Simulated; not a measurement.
```sh
dft run in.yaml --threads 2 --pin off --events-out ev --progress --plain --max-ram 4352MiB
```

```yaml
crystal:
  periodic: [false, false, false]
  atoms:
    - {symbol: O, position_ang: [-0.071383, 0.781821, 0.322667]}
    - {symbol: Mg, position_ang: [1.067195, -0.787845, 0.653396]}
    - {symbol: F, position_ang: [2.060866, -2.151578, 0.943018]}
    - {symbol: H, position_ang: [-0.965392, 0.781082, -0.049283]}
    - {symbol: H, position_ang: [0.152806, 1.707031, 0.499713]}
basis:
  gaussian: {orbitals: def2-TZVPP}
total_charge: 1
hamiltonian: {xc: pbe, dispersion: d4}
```

What structure does this define?

The species is FH2MgO(+). All atoms lie on one plane. Coordination: 1 O trigonal planar; 1 Mg linear.

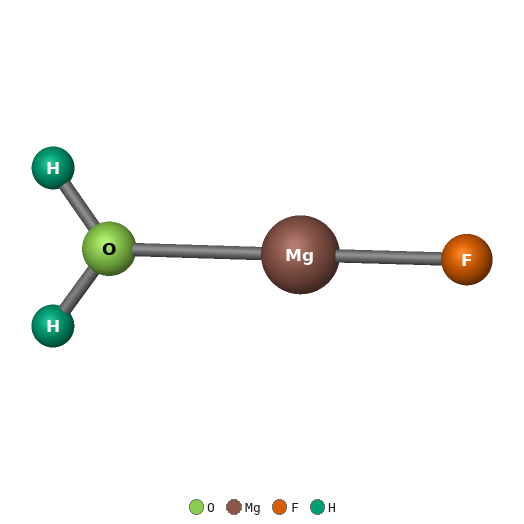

Run time: the PBE-D4/def2-TZVPP run behind this (5 atoms in its input) took 0.75 s of wall time on 2 threads of Arm Neoverse V2. The host was shared with other jobs. The program was a development build.
